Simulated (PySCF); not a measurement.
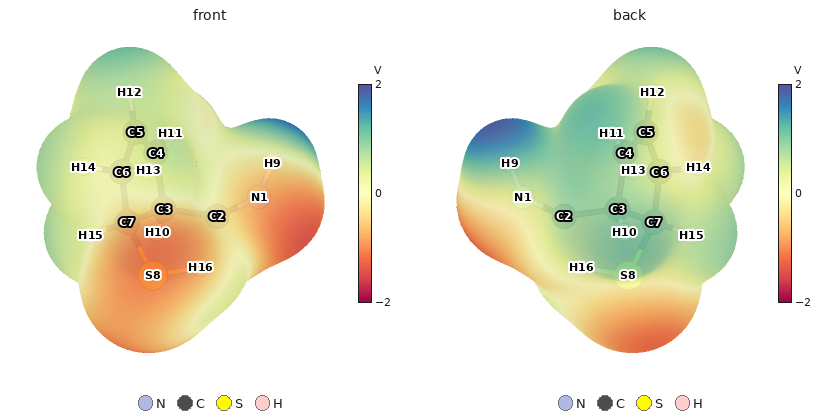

Figure. C6H8NS (doublet). The molecular electrostatic potential painted on the density surface at 0.002 e/bohr³, seen from the front and from behind; the colour scale runs from red (negative) to blue (positive).

Geometry: GFN2-xTB.

The calculation used UKS B3LYP, pcH-1 on C H N S, non-relativistic, mean-field spin-orbit, GIAO (PySCF).

Input

```
{"job": {"kind": "epr", "basis": "pcH-1"}, "charge": 0, "multiplicity": 2}
N      2.292860     1.188159     0.038829
C      1.150975     1.132753     0.436012
C      0.086390     0.248180     0.968841
C      0.497038    -1.162169     0.670735
C     -0.062222    -1.591653    -0.453683
C     -1.028127    -0.592647    -1.021821
C     -1.190371     0.429696     0.119767
S     -1.365929     2.172174    -0.428567
H      3.020662     0.470569     0.014515
H     -0.066396     0.479965     2.025161
H      1.235044    -1.669867     1.268019
H      0.139208    -2.531471    -0.937167
H     -0.609503    -0.119275    -1.918897
H     -1.981245    -1.047019    -1.303211
H     -2.086491     0.200778     0.704189
H     -0.039492     2.400770    -0.194132
```

Command:

```sh
OMP_NUM_THREADS=1 python probes_run.py task.json out
```

Q: Where is the surface potential most negative and most positive?

A: The most negative region (about −1.4 V) lies over N1, the most positive (about +1.8 V) over H9. N1 is a likely acceptor of a hydrogen bond.

The PySCF run behind this (16 atoms in its input) needed 89 s of wall time on one thread of Arm Neoverse V2, with a peak memory of 0.97 GiB. The host was shared, so the time is rough.
